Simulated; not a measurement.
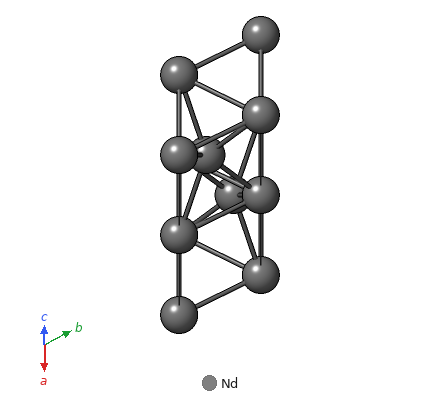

Nd (P6_3/mmc, No. 194): the end point of a relaxation with the program, DFT PBE, scalar-relativistic, plane waves, PAW.

```cif
data_structure
_symmetry_space_group_name_H-M 'P6_3/mmc'
_symmetry_Int_Tables_number 194
_cell_length_a 3.6860
_cell_length_b 3.6860
_cell_length_c 11.7852
_cell_angle_alpha 90.000
_cell_angle_beta 90.000
_cell_angle_gamma 120.000
_cell_volume 138.67
loop_
_atom_site_label
_atom_site_type_symbol
_atom_site_symmetry_multiplicity
_atom_site_Wyckoff_symbol
_atom_site_fract_x
_atom_site_fract_y
_atom_site_fract_z
_atom_site_occupancy
Nd1 Nd 2 a 0.00000 0.00000 0.00000 1
Nd2 Nd 2 c 0.33333 0.66667 0.25000 1
```

What will a dark-field STEM-like image along [201] show? The image is simulated as a sum over atoms of Z^1.7, blurred by a 0.68 Å probe (no channelling). The probe carries 15 % of its weight in a tail 2.5 times as wide. A slight drift was added.

The columns repeat on a centred rectangular net of 3.12 × 6.38 Å (plane group c2mm). The brightest columns hold 2 Nd per repeat; in falling brightness follow 1 Nd (about 50 %). Brightness is counted from the darkest point of the image. The closest visible columns (Nd and Nd) are 1.06 Å apart in projection. Along the beam the structure repeats every 13.90 Å (by the cell; the image doesn't show it).

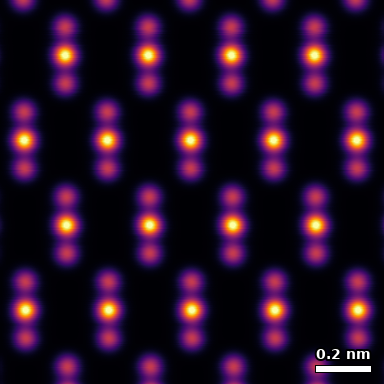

The simulated image.

Time and hardware: a run of the PBE cell relaxation behind this (4 atoms in its input) took 4.6 min of wall time on 2 threads (processor not recorded). The program was a development build.
